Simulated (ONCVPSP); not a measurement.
## Pseudopotential generation, with input and output: La

Lanthanum (La, Z = 57), core [Kr] 4d10, reference valence 5s2 5p6 5d1 6s2, valence charge 11. Level asked for: ONCV potential, PBE, scalar-relativistic, made with ONCVPSP 4.0.1.

## The input
```
# ATOM AND REFERENCE CONFIGURATION
# atsym  z   nc   nv     iexc    psfile
  La 57.00    9    4        4      upf
#
#   n    l    f
    1    0    2.00
    2    0    2.00
    2    1    6.00
    3    0    2.00
    3    1    6.00
    3    2   10.00
    4    0    2.00
    4    1    6.00
    4    2   10.00
    5    0    2.00
    5    1    6.00
    5    2    1.00
    6    0    2.00
#
# PSEUDOPOTENTIAL AND OPTIMIZATION
# lmax
    3
#
#   l,   rc,      ep,       ncon, nbas, qcut
    0    0.80    0.00    4    8   17.10
    1    2.40    0.00    4    7    6.10
    2    3.15    0.00    4    9    5.90
    3    2.60    0.24    4    7    3.70
#
# LOCAL POTENTIAL
# lloc, lpopt,  rc(5),   dvloc0
    4    5    0.75    1.00
#
# VANDERBILT-KLEINMAN-BYLANDER PROJECTORs
# l, nproj, debl
    0    2    0.40
    1    1    1.50
    2    2    2.20
    3    3    2.00
#
# MODEL CORE CHARGE
# icmod, fcfact, rcfact
    4    0.60    0.00
#
# LOG DERIVATIVE ANALYSIS
# epsh1, epsh2, depsh
   -3.00    5.00    0.02
#
# OUTPUT GRID
# rlmax, drl
    6.00    0.01
#
# TEST CONFIGURATIONS
# ncnf
    4
# nvcnf
#   n    l    f
    4
    5    0    2.00
    5    1    6.00
    5    2    1.00
    6    0    1.00
#
    4
    5    0    2.00
    5    1    6.00
    5    2    1.00
    6    0    0.00
#
    4
    5    0    2.00
    5    1    6.00
    5    2    0.00
    6    0    0.00
#
    5
    5    0    2.00
    5    1    6.00
    5    2    0.00
    6    0    1.00
    4    3    1.00
#
```

Launched with:
```bash
oncvpsp.x < La.dat > La.out
```

## The program's output (extracts)
```
ONCVPSP  (Optimized Norm-Conservinng Vanderbilt PSeudopotential)
scalar-relativistic version 4.0.1

#   n    l    f        energy (Ha)
    1    0    2.00    -1.4241312E+03
    2    0    2.00    -2.2670674E+02
    2    1    6.00    -2.0317999E+02
    3    0    2.00    -4.8489974E+01
    3    1    6.00    -4.0978394E+01
    3    2   10.00    -3.0189826E+01
    4    0    2.00    -9.7921650E+00
    4    1    6.00    -7.3497849E+00
    4    2   10.00    -3.8163526E+00
    5    0    2.00    -1.4304383E+00
    5    1    6.00    -8.2320022E-01
    5    2    1.00    -1.1356961E-01
    6    0    2.00    -1.3522399E-01

Reference configufation results
  iterations    25
  all-electron total energy (Ha)   -8.49328529D+03

Begin loop to  construct optimized pseudo wave functions
and semi-local pseudopoentials for all angular momenta

Calculating optimized projector #   1

 for l=   0

    Fraction of norm inside rc  0.074875
    Optimizing pswf for qcut=  17.09 a_B^-1,  ecut= 146.02 Ha

optimize: ERROR ps0norm > uunorm, code will stop
```

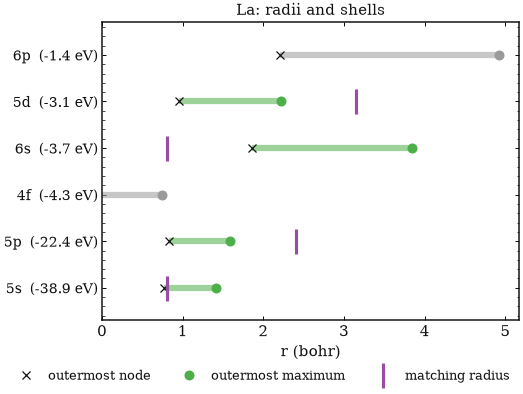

Outer shells of the all-electron reference atom: each bar runs from the outermost node (or the nucleus) to the outermost maximum of u(r); the tick is the radius chosen for the pseudo-wave. Shells without a tick have no pseudo-wave of their own. Levels, nodes and maxima are from ld1.x, scalar-relativistic.

- Radii against the shells: 5s: 0.80 bohr, between node and maximum; 5p: 2.40 bohr, outside the maximum; 6s: 0.80 bohr, inside the outermost node; 5d: 3.15 bohr, outside the maximum.

## Outcome

- outcome: ended with an error
- hardware: 1 CPU thread, shared host
- wall time: 0.61 s

## Diagnosis

The generator stopped with the message “optimize: ERROR ps0norm > uunorm, code will stop”. In words: the continuity conditions at rc already need more norm inside rc than the all-electron wave has, so norm conservation cannot be met. It was at work on the s channel when it stopped.
